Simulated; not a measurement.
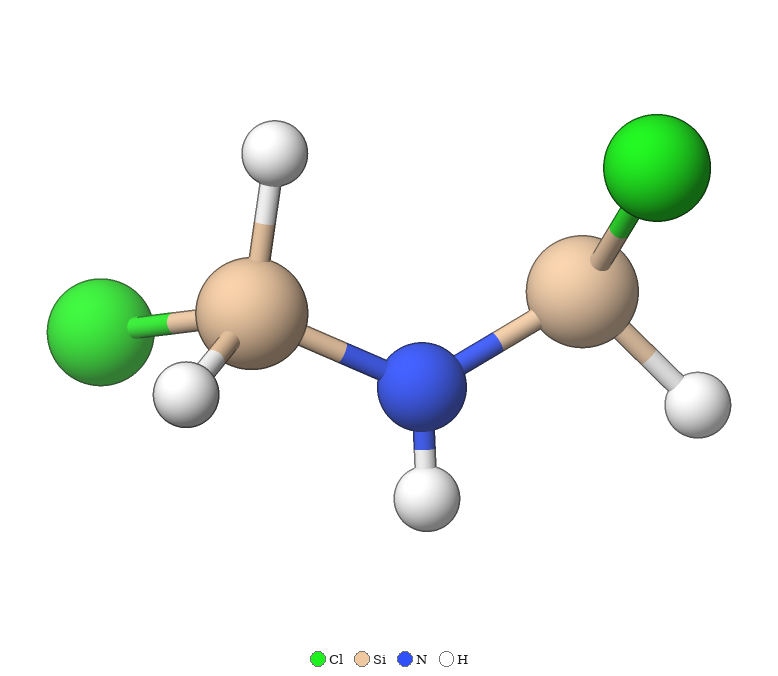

The species is neutral and a spin doublet. The computed structure is the end point of a PBE0-D4/def2-TZVP optimisation. No frequency run is at hand to confirm it as a minimum. Program: an electronic-structure code.

At this fixed geometry, give HOMO energy (eV), dipole (D) at these levels: B3LYP-D4/def2-TZVPP; PBE-D4/def2-TZVPP; r2SCAN-D4/def2-TZVPP; ωB97M-V/def2-TZVPP.

| level | HOMO energy (eV) | dipole (D) |
| --- | --- | --- |
| B3LYP-D4/def2-TZVPP | −5.97 | 1.58 |
| PBE-D4/def2-TZVPP | −5.07 | 1.59 |
| r2SCAN-D4/def2-TZVPP | −5.44 | 1.61 |
| ωB97M-V/def2-TZVPP | −8.03 | 1.56 |

Run times: 4 timed runs behind this (inputs of 9 atoms) needed 7 to 35 s of wall time each, on 2 threads of AMD EPYC 7R13. The hosts were shared, and the program was a development build.
